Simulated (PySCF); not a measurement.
The calculation's input:

```
{"job": {"kind": "nmr", "xc": "PBE0", "basis": "pcSseg-1"}, "charge": 0, "multiplicity": 1}
F      1.053654     0.132372     2.057515
C      0.129539    -0.683339     1.450426
C      0.020550    -0.436616    -0.027418
C      1.028993     0.034662    -0.756187
Si     2.763974     0.462335    -0.167844
C     -1.328016    -0.748693    -0.592235
Si    -2.481205     0.775168    -0.490515
H     -0.827595    -0.494664     1.949672
H      0.446705    -1.715616     1.651408
H      0.830496     0.177955    -1.811865
H      3.575492     0.604894    -1.384541
H      2.776778     1.723327     0.570463
H      3.321541    -0.627758     0.634421
H     -1.230080    -1.043079    -1.637389
H     -1.775292    -1.587853    -0.056907
H     -3.778943     0.396780    -1.052926
H     -1.885488     1.867144    -1.256647
H     -2.649862     1.169298     0.908912
```

Run with:

```sh
OMP_NUM_THREADS=1 python probes_run.py task.json out
```

Geometry: GFN2-xTB.

Computed with PBE0/pcSseg-1, SCF density, gas phase, non-relativistic in PySCF.

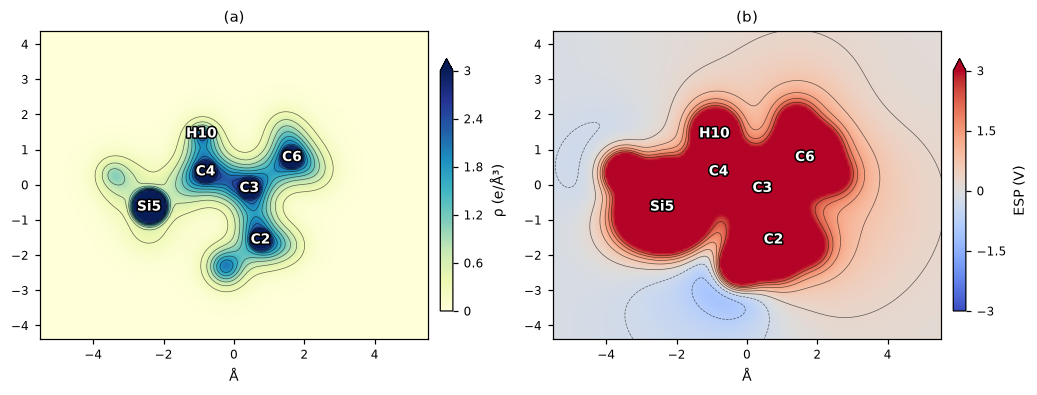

C4H11FSi2 (SMILES FC/C(=C\[SiH3])C[SiH3]). (a) electron density; (b) electrostatic potential on the plane of atoms C2, C3 and C6.

### What does the map show?

- The plane passes through C, Si and H nuclei.
- C–C (1.33 Å): ρ at the midpoint is about 2.3 e/Å³.
- C–Si (1.88 Å): ρ is about 0.93 e/Å³ halfway.
- C–H (1.08 Å): the density is about 2 e/Å³ at the midpoint.
- C–C (1.50 Å): the density is about 1.7 e/Å³ at the midpoint.
- Outside the dense part of the molecule the potential is most negative (−1.0 V) near F1, which lies off the plane.

Run time: the PBE0/pcSseg-1 NMR shielding run behind this (18 atoms in its input) took 69 s on one thread of Arm Neoverse N1, with a peak memory of 0.85 GiB. The host was shared with other jobs.
